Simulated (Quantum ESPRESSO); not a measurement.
# Infrared spectrum of CdH₂ from first principles

CdH₂ (space group P3̄m1, No. 164); a = 3.170 Å and c = 5.156 Å. Zone-centre modes computed with PBE in Quantum ESPRESSO, at the computed lattice constants. Each line is drawn with a width of 12 cm⁻¹, chosen for the plot; the lines are those of transverse modes, and the longitudinal ones of polar modes lie higher.

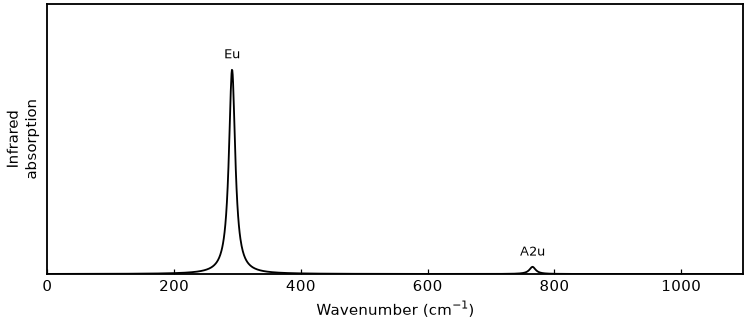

## Exercises

1. At which wavenumber is the strongest infrared line?
2. How many lines does the infrared spectrum show, counting those above 3 % of the strongest?

## Answers

1. 291.4 cm⁻¹.
2. Two, although there are 6 optical modes at the zone centre.

| frequency (cm⁻¹) | modes | symmetry | infrared (strongest = 100) |
| --- | --- | --- | --- |
| 291.4 | 2 | Eu | 100 |
| 765.4 | 1 | A2u | 3.5 |
| 822.7 | 2 | Eg | 0 |
| 962.6 | 1 | A1g | 0 |

This is a hypothetical crystal: its structure was drawn up for calculations, not measured. Its layers are held together partly by dispersion forces, which PBE leaves out, so spacings and soft modes between them are uncertain.

Measured cost of this study's runs, whether or not they are used above (PBE, CdH2, 3 atoms, k-mesh 9×9×4, cutoff 60 Ry), on shared hosts:

| program | run | hardware | wall time |
| --- | --- | --- | --- |
| Quantum ESPRESSO's pw.x | SCF | 4 MPI ranks of Arm Neoverse V1 | 6.6 s |
| Quantum ESPRESSO's ph.x | phonons by linear response | 4 MPI ranks of Arm Neoverse V1 | 2.6 min |
| Quantum ESPRESSO's dynmat.x | zone-centre modes, IR and Raman | 1 thread of Arm Neoverse V1 | 0.46 s |

Each time is that of one step. Some steps read the files of earlier runs, which need not all be listed here.

[This study's Quantum ESPRESSO runs used version 7.5.]
